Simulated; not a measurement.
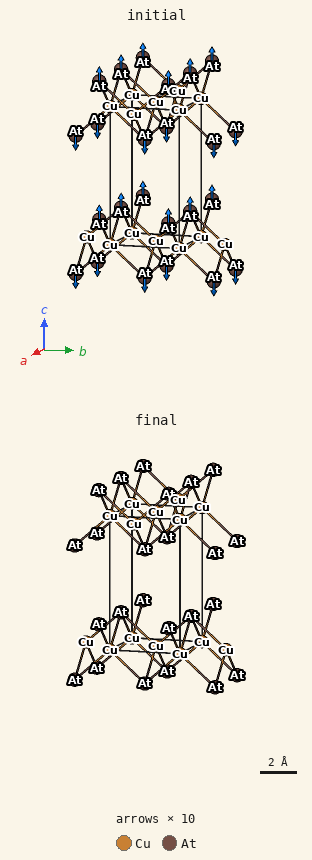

The structure of a crystal of CuAt (built on the CuI-type type) before (top) and after (bottom) a relaxation, at one scale. The blue arrows give the displacements (the part carried along by the change of the cell is left out), magnified 10 times.

Style: ball-and-stick. Shown: the cell of the calculation, slightly off an axis.

Case: volume 31.728 Å^3/atom.

These are results of DFT PBEsol, scalar-relativistic, plane waves, PAW, not measurements. Set-up: plane-wave cutoff 600 eV; k-point mesh 8 × 8 × 4; occupations gaussian; smearing width 0.05 eV; no spin polarisation; cell relaxed at fixed volume; force threshold 0.04 eV/Å; at most 40 steps.

Question: What changed between the two?

Answer: Over 3 accepted moves (4 points after the start) the energy falls by 11.5 meV per atom. The largest force component goes from 0.53 to 0.012 eV/Å. Pressure: 1.81 GPa at the start and −0.35 GPa at the end. At 1 point the geometry stayed and the basis and grid were re-selected for the new cell (energy shift of 0.1 meV per atom at most each time). The largest moves relative to the cell, 0.087 Å, are those of At atoms. Cu stays in place. The drawn cell changes at constant volume: a = b 4.031 → 4.091 Å (+1.5 %), c 7.810 → 7.582 Å (−2.9 %). Among the contacts that change: At–Cu 2.670 → 2.717 Å. The space group stays P4/nmm (No. 129).

Limits of the set-up: the cutoff lies below the recommended one.

Time and hardware: the PBEsol fixed-volume relaxation behind this (4 atoms in its input) took 48 s of wall time on 4 threads (processor not recorded). The program was a development build.
